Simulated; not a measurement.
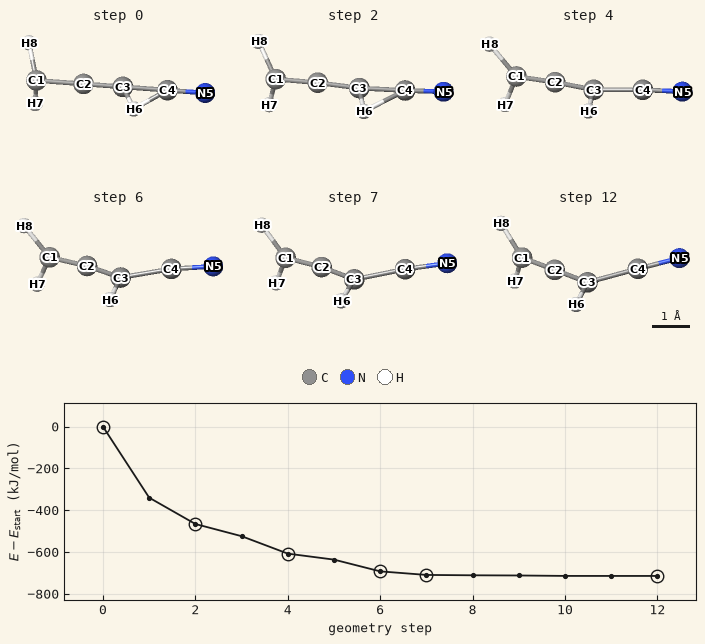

Frames of a relaxation of C4H3N, marked on the history of the run. Style: ball-and-stick. Shown at a tilt.



All numbers below come from an electronic-structure code, RKS PBE-D4/def2-SVP. (force threshold 0.03 eV/Å; at most 250 steps)

Q: What happens along the run?

A: After 12 geometry steps the energy has fallen by 713.9 kJ/mol. The largest force component goes from 16 to 0.017 eV/Å. The largest move after the best rigid fit is that of H6, 1.13 Å. Largest moves by element: H 1.13 Å, N 0.92 Å, C 0.59 Å. Among the contacts that change: C4–H6 1.060 → 2.168 Å, C3–H6 0.866 → 1.107 Å, C1–C2 1.443 → 1.310 Å, C2–C3 1.205 → 1.329 Å. Bonds break, among them: C4–H6 (1.06 → 2.17 Å). Among the angles between lasting bonds that change: C4–C3–H6 50.9° → 116.8°, C2–C3–C4 180.0° → 123.4°, C2–C1–H7 110.6° → 121.3°. From step 0 to 2: H6 moves most (0.38 Å), energy −465.5 kJ/mol. From step 2 to 4: H6 moves most (0.37 Å), energy −141.7 kJ/mol. From step 4 to 6: N5 moves most (0.29 Å), energy −84.8 kJ/mol. From step 6 to 7: N5 moves most (0.20 Å), energy −17.0 kJ/mol. From step 7 to 12: N5 moves most (0.25 Å), energy −4.83 kJ/mol.

Run time: the run behind this (8 atoms in its input) needed 26 s (wall time) on 2 threads of Intel Xeon Platinum 8259CL. Launch command: `dft run in.yaml --threads 2 --pin off --events-out ev --progress --plain --max-ram 4352MiB`. The host was shared, and the program was a development build.
